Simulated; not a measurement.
## From PBE to G0W0: TeMoS (2H monolayer (Janus))

Wanted: the fundamental gap of TeMoS (2H monolayer (Janus)) with a many-body correction, and what it costs.

Method: PBE, then G0W0 on it, plane waves, PAW.

### 1. The structure

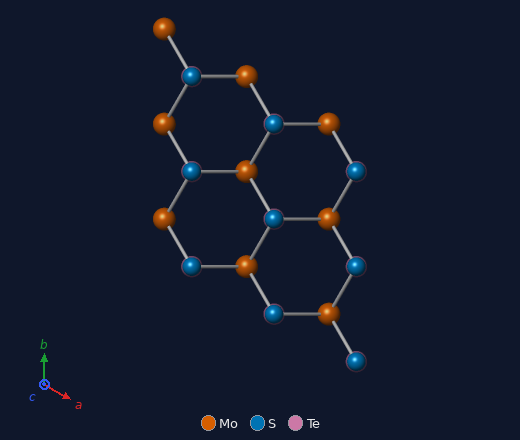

The cell as given, from above (molybdenum orange, sulfur blue, tellurium pink). 3×3×1 cells are drawn.

The cell holds 3 atoms: 1 Mo, 1 S and 1 Te. Cell: a = 3.367 Å, b = 3.367 Å, c = 30.000 Å, α = 90.0°, β = 90.0°, γ = 120.0°. Vacuum lies along c.

As a file:

```cif
data_structure
_symmetry_space_group_name_H-M 'P 1'
_symmetry_Int_Tables_number 1
_cell_length_a 3.3672
_cell_length_b 3.3672
_cell_length_c 30.0000
_cell_angle_alpha 90.000
_cell_angle_beta 90.000
_cell_angle_gamma 120.000
_cell_volume 294.57
loop_
_atom_site_label
_atom_site_type_symbol
_atom_site_fract_x
_atom_site_fract_y
_atom_site_fract_z
_atom_site_occupancy
Mo1 Mo 0.33333 0.66667 0.50720 1
S2 S 0.66667 0.33333 0.55625 1
Te3 Te 0.66667 0.33333 0.44375 1
```

The structure was relaxed with PBE. The runs that relaxed it are not among those shown. Spin-orbit coupling is left out unless a step names it. The default PAW set here is soft_2. Its files were made with PBE. The Coulomb interaction is cut off across the vacuum.

### 2. The PBE band structure

Levels along a band path, at the cheap level, show where the edges lie and whether the meshes to come will hold them.

This step: DFT, PBE, plane waves, PAW.

input.yaml

```yaml
crystal:
  lattice:
    - [3.3671754282, 0.0, 0.0]
    - [-1.6835877141, 2.9160594598, 0.0]
    - [0.0, 0.0, 30.0]
  atoms:
    - { symbol: Mo, position: [0.3333333333, 0.6666666667, 0.5072013274] }
    - { symbol: S, position: [0.6666666667, 0.3333333333, 0.5562519844] }
    - { symbol: Te, position: [0.6666666667, 0.3333333333, 0.4437480156] }
  periodic: [true, true, false]
kpoints:
  mp_grid: { grid: [6, 6, 1] }
  band_path:
    path:
      - [0, 0, 0]
      - [0.5, 0, 0]
      - [0.3333333333333, 0.3333333333333, 0]
      - [0, 0, 0]
    npoints: 10
hamiltonian:
  xc: pbe
scf:
  occupations: { method: fermi_dirac, width: 0.02 }
  n_extra_bands: 5
output:
  eigenvalues: true
  write_density: true
  write_potential: true
  elf: true
  volumetric_format: npy
```

Started as:

```
$ dft run input.yaml --threads 3 --pin off --max-ram 92160MiB --backend cuda --events-out ev --progress --plain --runs-dir out --devices 1 --max-vram 13GiB
```

Numbers of over 12 decimals in the logs are rounded to 6 here.

The program printed:

```text
scf.n_extra_bands = 5 over 18 filled bands (N_el = 36.0): the run solves 23 bands
GPUs: using 1 of 1 available (devices: 1).
Engine: dft, x86_64-unknown-linux-gnu
Pseudopotentials: kind: paw
Pseudopotential: Mo, paw, valence charge 14, recommended cutoff 420 eV (normal), Mo.paw
Pseudopotential: S, paw, valence charge 6, recommended cutoff 420 eV (normal), S.paw
Pseudopotential: Te, paw, valence charge 16, recommended cutoff 420 eV (normal), Te.paw
Functional definition: PBE
  parameter kappa = 0.804
  parameter beta = 0.066725
  exchange = pbe_x(kappa = kappa, mu = beta*pi^2/3)
  correlation = pbe_c(beta = beta)
device memory: the entry about to start is reckoned to put 3.7 GiB on a device that reports 27.6 GiB free (of which the cap on the GPU budget leaves the run 13.0 GiB)
GPU FFT provider: cuFFT
GPU libraries: cuBLAS 13.8.2, cuFFT 12.4.0, cuSOLVER 12.3.4
Crystal: 3 atoms, lattice volume = 294.567 Å³
Basis set: ecut = 420 eV, 5825 PW (Γ)
Bands: 23, of which v1, the nominal top of the filled ones, is band 18 counted from 1 (17 counted from 0)
Symmetry: 6 space group operations
Space group: P3m1 (ITA 156), of the structure as read, at distance tolerance 6.7e-5 Å
k-points: 7 of 36 (time reversal used)
Non-local potential: Mo, projectors of the file, l = 0: 3, l = 1: 2, l = 2: 2, l = 3: 1
Non-local potential: S, projectors of the file, l = 0: 2, l = 1: 2, l = 2: 2
Non-local potential: Te, projectors of the file, l = 0: 2, l = 1: 2, l = 2: 2, l = 3: 2
PAW form: soft (Blöchl's): semilocal exchange-correlation on the pseudo side does not see the compensation charge
PAW one-centre angular grid: Mo, 590 points (default); XC on 64 Gauss nodes
PAW one-centre angular grid: S, 110 points (default); XC on 64 Gauss nodes
PAW one-centre angular grid: Te, 590 points (default); XC on 64 Gauss nodes
Initial density: superposition of atomic densities (neutral atoms: chi_scale 0, normalization atom), corrected by the library's trained network
Initial wavefunctions: pseudopotential atomic-orbital guess
GPU buffer pool allocated for 124416 grid points (all kernels)
GPU transforms: local potential and band sums: pruned to the plane-wave sphere, on 24×24×216
Functional: x = pbe(κ = 0.804, μ = 0.219515), c = pbe(β = 0.066725)
SCF iter   1: F=—  HF=-12839.562448 eV  |F-HF|=—  |Δ(HF+E_count)|=         —  Δρ=2.62e-3  dr2=2.61e-2  ethr=1.77e-3  ⟨swp⟩=16.1  Hψ=1418  notcnv=0
preconditioner: auto → Resta (q_TF=auto, 1.922 Å⁻¹)  ε∞=2.4  [insulator: Δε(μ)=0.997 eV  Ē_g=7.842 eV  σ=0.020 eV  W_gap=1.00  n_scr=18 (ndim 8)  ℏωp=9.2 eV  f_vac=0.755  D(μ)=0.00/eV (n_scr^D=0)  ε∞_Penn≈2.4  vacuum switching on, ρ_ref=4.5e-3 e/Å³]
SCF iter   2: F=—  HF=-12839.571201 eV  |F-HF|=—  |Δ(HF+E_count)|=   8.75e-3  Δρ=1.80e-3  dr2=6.95e-2  ethr=7.24e-5  ⟨swp⟩=4.3  Hψ=411  notcnv=0  defer=6
SCF iter   3: F=—  HF=-12839.567521 eV  |F-HF|=—  |Δ(HF+E_count)|=   3.68e-3  Δρ=1.13e-3  dr2=9.11e-3  ethr=7.24e-5  ⟨swp⟩=3.6  Hψ=256  notcnv=0  defer=6
SCF iter   4: F=—  HF=-12839.568426 eV  |F-HF|=—  |Δ(HF+E_count)|=   9.05e-4  Δρ=4.21e-4  dr2=1.10e-3  ethr=2.53e-5  ⟨swp⟩=2.3  Hψ=214  notcnv=0  defer=6
SCF iter   5: F=—  HF=-12839.568631 eV  |F-HF|=—  |Δ(HF+E_count)|=   2.05e-4  Δρ=1.85e-4  dr2=1.28e-4  ethr=3.07e-6  ⟨swp⟩=3.1  Hψ=256  notcnv=0  defer=6
SCF iter   6: F=—  HF=-12839.568554 eV  |F-HF|=—  |Δ(HF+E_count)|=   7.67e-5  Δρ=5.01e-5  dr2=6.40e-6  ethr=3.56e-7  ⟨swp⟩=3.7  Hψ=336  notcnv=0  defer=6
SCF iter   7: F=—  HF=-12839.568851 eV  |F-HF|=—  |Δ(HF+E_count)|=   2.97e-4  Δρ=1.15e-5  dr2=3.16e-7  ethr=1.78e-8  ⟨swp⟩=3.6  Hψ=356  notcnv=0  defer=6
SCF iter   8: F=-12839.568852 eV  HF=-12839.568851 eV  |F-HF|=2.35e-7  |Δ(HF+E_count)|=   8.30e-7  Δρ=4.32e-6  dr2=4.87e-8  ethr=2.78e-10  ⟨swp⟩=14.7  Hψ=695  notcnv=0
SCF 1 converged in 8 iterations: F = -12839.568852 eV  dr2 = 4.87e-8
  greatest PAW one-centre occupation: 0.998 electrons in one spin orbital (limit 2), on the Mo atom at site 0 (counted from 0), in its partial waves of l = 0
device memory: the entry about to start is reckoned to put 2.2 GiB on a device that reports 26.0 GiB free (of which the cap on the GPU budget leaves the run 13.0 GiB)
NSCF: frozen V_eff on 31 k-points, pencils in batches of 32, up to order 104
WARN: The output density's exchange-correlation potential varies sharply where the density is thin. Do not read a vacuum level from v_tot or v_xc, or from such a field of the output density. On a cell that repeats whose density bears no net charge and no dipole along the vacuum's axis use v_es (v_loc + v_h of the components); under efield.dipole_correction with no amplitude use v_es + v_field, which holds any externa [...]
SCF converged after 8 iterations
Free energy (F): -12839.568852 eV
Harris-Foulkes:  -12839.568851 eV  (|F-HF|=2.35e-7)
Internal energy: -12839.568852 eV  (E = F + TS)
E sigma→0 (E₀):  -12839.568852 eV
Fermi energy:    -4.619028 eV
--- Per-component energies (eV) ---
  E_band       = -974.186423
  E_kinetic    = 728.695753
  E_local      = -73001.199293  (includes V_loc(G=0)·N_el)
  E_nonlocal   = -138.679098
  E_hartree    = 36193.437296
  E_xc         = -404.999439
  E_vxc        = -420.761292  (∫ρ·V_xc dr)
  E_paw        = -8464.142084  (= ΣΔE_a)
  E_vpaw       = -529.115181  (= ΣTr[D̂ρ^β])
  E_aug_tail   = -0.000132  (compensation charges beyond the density's cutoff)
  E_ewald      = 32247.318145
  E_smearing   = -0.000000  (= −TS)
  E_closure    = -0.000000  (closes the sum)
  Σ components = -12839.568852   (vs F -12839.568852, Δ=0.00e0)
--- Band table (eV; the first three rows and the last of 7) ---
  k-point 0: bands = [... 14 lower, -7.6488, -6.1736, -6.1736, -5.1118, -2.6677 (-2.6677°), -2.6677 (-2.6677°), -1.6363, -1.6363, ... 1 higher]
  k-point 1: bands = [... 14 lower, -7.6481, -6.6582, -6.3892, -5.3687, -3.3032, -2.7959, -2.7011, -1.8571, ... 1 higher]
  k-point 2: bands = [... 14 lower, -8.0101, -7.1366, -6.1221, -6.0631, -3.7975, -3.3845, -2.2432, -1.5469, ... 1 higher]
  k-point 6: bands = [... 14 lower, -8.6000, -8.2791, -7.2278, -5.5128, -4.1123, -3.0355, -2.3794, -1.0898, ... 1 higher]
  ° read free of the cell's end (the report's vacuum.weakly_bound_levels)
```

The job ended after 10 s (1 × NVIDIA H100 80GB HBM3 (shared by 6 runs) with 3 threads of AMD EPYC 7R13 (Zen 3), shared host; peak memory 1 GiB; 11 s of CPU time).

Numbers from this step:

* filled bands: 18
* gap: 0.9996 eV
* valence top at: Γ
* conduction bottom at: K
* least direct gap: 1.401 eV
* cell height: 30.00 Å
* thickness between outer atoms: 3.375 Å
* ionisation potential (top face): 5.848 eV
* electron affinity (top face): 4.848 eV

The gap is indirect, with the least direct gap 0.40 eV higher.

The electronic bands at the labelled points (eV, zero at the top of the highest nominally filled band):

```csv
point,band 15,band 16,band 17,band 18,band 19,band 20,band 21,band 22
Γ,-2.54,-1.06,-1.06,0.00,2.44,2.44,3.48,3.48
M,-3.10,-2.08,-0.80,-0.71,1.53,1.68,3.04,3.66
K,-3.49,-3.17,-2.12,-0.40,1.00,2.08,2.73,4.02
Γ,-2.54,-1.06,-1.06,0.00,2.44,2.44,3.48,3.48
```

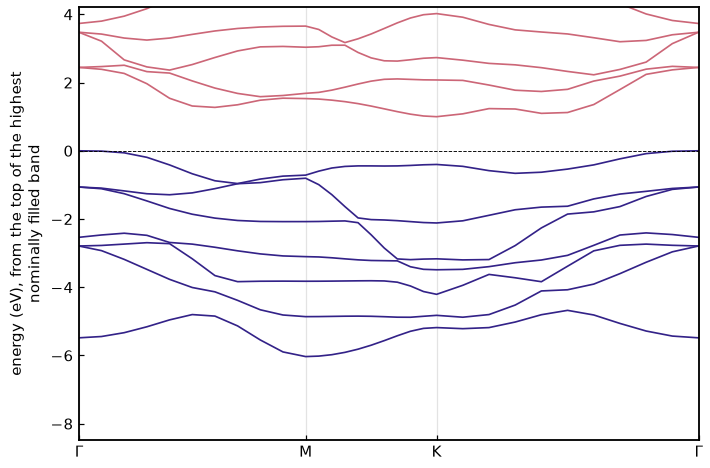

Electronic bands along the path; lines of filled and empty bands in two colours.

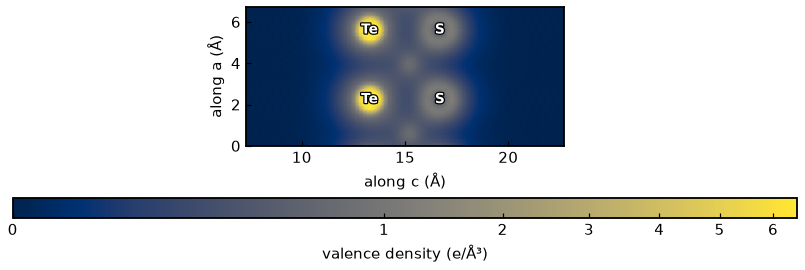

Valence density in the ca plane at fractional y = 0.333, with atoms of S and Te within 0.2 Å of it. It is the smooth field of the valence electrons, not physical close to the nuclei. The colour scale is stretched toward low values. The far vacuum is left out of the map.

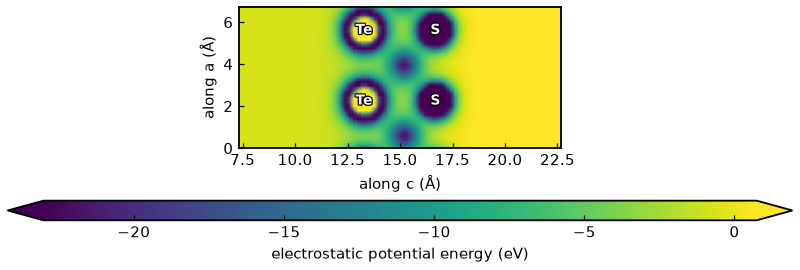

Electrostatic potential energy in the ca plane at fractional y = 0.333, with atoms of S and Te within 0.2 Å of it. With pseudopotentials it is smooth inside the atoms' cores, unlike the true potential. The far vacuum is left out of the map.

### 3. One-shot GW

G0W0 replaces the xc potential by the self-energy, built once from these orbitals. Only a window of levels is corrected, while the sums run over the empty bands that the input names.

This step: G0W0 on PBE, plane waves, PAW.

input.yaml, the sections that differ from step 2:

```yaml
kpoints:
  mp_grid: { grid: [9, 9, 1] }
scf:
  occupations: { method: fixed }
  convergence: { dr2_threshold: 1.0e-10 }
gw:
  n_empty_bands: 771
  ecut_chi: 110.0
  qp_bands: [v2, c2]
  qp_kpoints: band_edges
  screening: { model: contour_deformation }
# crystal, hamiltonian: as in step 2
# output: removed
```

The program printed:

```text
GPUs: using 1 of 1 available (devices: 1).
[...]
GPU FFT provider: cuFFT
GPU libraries: cuBLAS 13.8.2, cuFFT 12.4.0, cuSOLVER 12.3.4
Crystal: 3 atoms, lattice volume = 294.567 Å³
Basis set: ecut = 420 eV, 5825 PW (Γ)
Bands: 22, of which v1, the nominal top of the filled ones, is band 18 counted from 1 (17 counted from 0)
Symmetry: 6 space group operations
[...]
k-points: 12 of 81 (time reversal used)
[...]
GPU buffer pool allocated for 124416 grid points (all kernels)
[...]
SCF iter   1: F=—  HF=-12839.564201 eV  |F-HF|=—  |Δ(HF+E_count)|=         —  Δρ=2.61e-3  dr2=2.49e-2  ethr=1.77e-3  ⟨swp⟩=7.8  Hψ=1588  notcnv=0  defer=22
[...]
SCF iter  11: F=-12839.569669 eV  HF=-12839.569669 eV  |F-HF|=1.09e-11  |Δ(HF+E_count)|=  8.73e-11  Δρ=5.60e-8  dr2=3.84e-11  ethr=1.00e-12  ⟨swp⟩=11.4  Hψ=1408  notcnv=0
SCF 1 converged in 11 iterations: F = -12839.569669 eV  dr2 = 3.84e-11
[...]
NSCF: frozen V_eff on 12 k-points, pencils in batches of 32, up to order 88
the band table was solved once the SCF had ended and its energy, with any forces and stress, was formed, with the checks that follow a solve (1930 applications of the Hamiltonian). They found nothing against the state; the energy, forces and stress were not computed again (output.eigenvalues in the input reference)
[...]
NSCF: frozen V_eff on 12 k-points
G₀W₀ screening: q 1/12
[... further progress lines ...]
[...]
SCF converged after 11 iterations
Free energy (F): -12839.569669 eV
[...]
Internal energy: -12839.569669 eV  (E = F + TS)
E sigma→0 (E₀):  -12839.569669 eV
Fermi energy:    -5.111168 eV
[...]
--- Band table (eV; the first three rows and the last of 12) ---
  k-point 0: bands = [... 14 lower, -7.6490, -6.1734, -6.1734, -5.1112, -2.6676, -2.6676, -1.6365, -1.6365]
  k-point 1: bands = [... 14 lower, -7.5303, -6.4121, -6.3081, -5.1919, -2.8781, -2.6033, -2.5691, -1.8292]
  k-point 2: bands = [... 14 lower, -7.8138, -6.8856, -6.3871, -5.6418, -3.6994, -2.9348, -2.6829, -1.7606]
  k-point 11: bands = [... 14 lower, -8.6003, -8.2788, -7.2278, -5.5133, -4.1115, -3.0353, -2.3798, -1.0895]
--- G₀W₀: contour deformation, 7 samples at zero and on the imaginary axis and 2 off it, 81 q-points, 771 empty bands' worth ---
  eigenvalues of the whole cell's RPA ε∞ on this k-mesh (on a slab, of 1 + 4πα/V) = 1.1832, 4.7155, 4.7155; static W/v taken at q = 0 is 0.425969
  gw.qp_kpoints: band_edges: 12 of 12 stored k-points solved, in 1 pass; an edge of the gap read off the rows below is read off those points alone
    ik  band        ε_KS         Σx   Σc(E_QP)       V_xc       Z   E_QP_lin       E_QP  E_QP is
     0    17     -6.1734   -19.8360     0.8022   -18.9412  0.6957    -6.2663    -6.2659  root
     0    18     -5.1112   -17.9997     0.6355   -17.1633  0.6963    -5.3131    -5.3120  root
     0    19     -2.6676   -13.8011    -4.1032   -18.3472  0.6868    -2.2159    -2.2247  root
     0    20     -2.6676   -13.8011    -4.1032   -18.3472  0.6868    -2.2159    -2.2247  root
     1    17     -6.3081   -19.6391     0.8930   -18.6317  0.6935    -6.4231    -6.4225  root
     1    18     -5.1919   -18.3125     0.7482   -17.3648  0.6957    -5.3925    -5.3914  root
     1    19     -2.8781   -13.4196    -4.0482   -17.8996  0.6968    -2.4379    -2.4463  root
     1    20     -2.6033   -14.0078    -4.1738   -18.6158  0.6787    -2.1597    -2.1690  root
     2    17     -6.3871   -19.2175     1.0133   -18.0335  0.6933    -6.5592    -6.5579  root
     2    18     -5.6418   -18.4731     1.0018   -17.2686  0.6912    -5.8460    -5.8445  root
     2    19     -3.6994   -13.2314    -3.7311   -17.3697  0.7109    -3.2862    -3.2923  root
     2    20     -2.9348   -14.0032    -3.9733   -18.3655  0.6867    -2.5379    -2.5459  root
     3    17     -6.1223   -18.5231     1.0184   -17.2284  0.7069    -6.4014    -6.3986  root
     3    18     -6.0630   -18.2426     1.1624   -16.8742  0.6834    -6.2709    -6.2690  root
     3    19     -3.7973   -13.7192    -3.9054   -18.0765  0.7004    -3.3376    -3.3455  root
     3    20     -3.3849   -14.8441    -3.9689   -19.2732  0.6911    -2.9156    -2.9246  root
     4    17     -5.9691   -17.7038     1.0556   -16.3987  0.6926    -6.2214    -6.2186  root
     4    18     -5.8617   -17.6925     1.0394   -16.2659  0.7200    -6.2539    -6.2489  root
     4    19     -3.5672   -16.0219    -4.1957   -20.7793  0.6833    -2.9922    -3.0055  root
     4    20     -3.5039   -14.3232    -4.2894   -19.0929  0.6842    -3.0120    -3.0236  root
     5    17     -6.4147   -18.4076     0.9593   -17.2052  0.7009    -6.6602    -6.6577  root
     5    18     -5.4096   -18.6353     0.9144   -17.5206  0.6949    -5.6112    -5.6099  root
     5    19     -3.4864   -13.1371    -3.7315   -17.2534  0.7134    -3.0958    -3.1015  root
     5    20     -2.9197   -13.5348    -4.1999   -18.1984  0.6928    -2.4467    -2.4561  root
     6    17     -6.7490   -17.8275     1.2841   -16.2388  0.6938    -7.0585    -7.0535  root
     6    18     -5.7069   -18.7613     0.9758   -17.5851  0.6947    -5.9086    -5.9073  root
     6    19     -3.9492   -13.5100    -3.6323   -17.5680  0.7099    -3.5174    -3.5235  root
     6    20     -3.3096   -14.4136    -4.1125   -18.9801  0.6902    -2.8459    -2.8556  root
     7    17     -6.8843   -17.6459     1.8044   -15.4477  0.6858    -7.2845    -7.2782  root
     7    18     -5.7078   -18.4478     0.7927   -17.4536  0.6988    -5.9106    -5.9093  root
     7    19     -3.7673   -13.9073    -3.8286   -18.1773  0.6991    -3.3186    -3.3261  root
     7    20     -3.4114   -15.6669    -4.3950   -20.6069  0.6784    -2.8515    -2.8664  root
     8    17     -6.8712   -17.2998     1.7302   -15.1485  0.6907    -7.2986    -7.2923  root
     8    18     -5.5625   -18.0627     0.6444   -17.2025  0.7034    -5.7797    -5.7783  root
     8    19     -3.6885   -15.6013    -4.1450   -20.2788  0.6821    -3.1434    -3.1560  root
     8    20     -3.2160   -15.0883    -4.4178   -20.0096  0.6769    -2.6981    -2.7125  root
     9    17     -6.8030   -18.0007     1.7956   -15.7665  0.6979    -7.2490    -7.2416  root
     9    18     -5.7736   -18.5873     0.7925   -17.6264  0.6939    -5.9430    -5.9420  root
     9    19     -3.9328   -13.6719    -3.6305   -17.7306  0.7063    -3.4982    -3.5045  root
     9    20     -3.3570   -15.7776    -4.5072   -20.8343  0.6740    -2.7909    -2.8074  root
    10    17     -7.0824   -18.3980     1.9917   -15.9879  0.6876    -7.5037    -7.5008  root
    10    18     -5.6225   -18.3464     0.4136   -17.8067  0.6970    -5.7490    -5.7485  root
    10    19     -3.8841   -15.2787    -3.8908   -19.6713  0.6883    -3.3725    -3.3823  root
    10    20     -3.1007   -14.5307    -4.2898   -19.3119  0.6847    -2.5967    -2.6092  root
    11    17     -7.2278   -18.9188     2.0797   -16.4612  0.6879    -7.6131    -7.6056  root
    11    18     -5.5133   -18.3133     0.1500   -18.0757  0.6988    -5.6011    -5.6009  root
    11    19     -4.1115   -15.7072    -3.7430   -19.9678  0.6891    -3.5846    -3.5939  root
    11    20     -3.0353   -13.3605    -4.0949   -17.9333  0.7004    -2.5467    -2.5575  root
```

Elapsed: 5.1 min, on 1 × NVIDIA H100 80GB HBM3 (shared by 6 runs) with 3 threads; peak memory 3.4 GiB; 8.6 min of CPU time.

This step gave:

```
bands summed                                 : 789
plane waves in the screening matrix          : 741
q-points in the mesh                         : 81
G0W0 gap on the mesh                         : 1.718 eV
k of the valence top                         : 0, 0, 0
k of the conduction bottom                   : 0.3333, 0.3333, 0
starting gap on the mesh                     : 0.9997 eV
Z at the valence top                         : 0.6963
Z at the conduction bottom                   : 0.6891
least direct G0W0 gap on the computed points : 2.007 eV
```

The gap on the mesh goes from 1.00 eV to 1.72 eV, a correction of +0.72 eV. Between the two edge states, bare exchange in place of the xc potential would open the gap by 5.10 eV, and correlation takes back 4.38 eV.

(Part 1 of 2 ends here.)

[Paths, hosts, dates, memory and timing lines, banners, echoed tables and standing remarks are left out of the program output.]

[Logs are printed without paths, hosts, clocks, repeated set-up lines and the standing remarks that a program may print on its own settings, such as how far it seeks lower states.]

[Runs of the session that timed out or met a known fault of the program may be left out.]

[Cells called generated may have been cut or substituted from an entry of the Crystallography Open Database or the Materials Project.]

[Hosts, paths, dates, database ids (printed as entryN), source tags and the programs' standing remarks are cut or masked in the printed files.]
